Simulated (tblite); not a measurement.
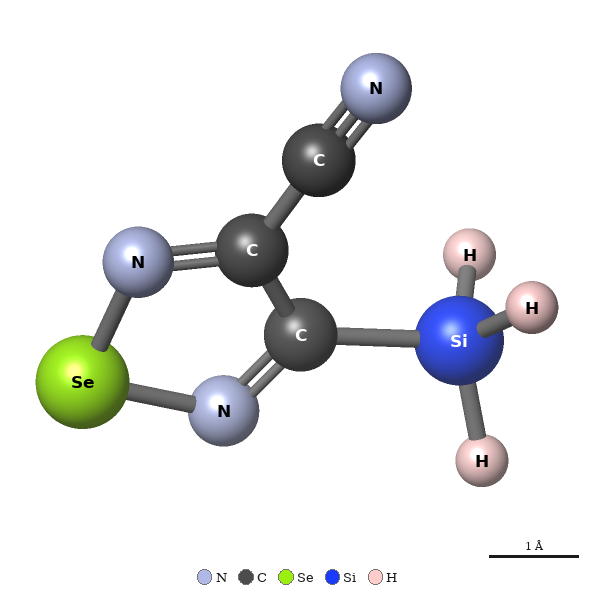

Ball-and-stick drawing of a structure.

The geometry was computed by an optimisation with GFN2-xTB. A GFN2-xTB frequency run at this geometry shows a minimum.

Description:

The molecule is C3H3N3SeSi. As SMILES it reads `N#Cc1n[se]nc1[SiH3]`. Independent rings (smallest set): 1 of 5 members, 1 of them aromatic. Among its groups: nitrile, Si–H bond. The point group is C1. Coordination: 1 C linear; 2 C trigonal planar; 2 N bent; 1 Se bent; 1 Si tetrahedral.

Cost: the GFN2-xTB harmonic vibrations run behind this (11 atoms in its input) took 0.4 s (wall time) on one thread of Arm Neoverse V1, with a peak memory of 0.18 GiB. The host was shared with other jobs.
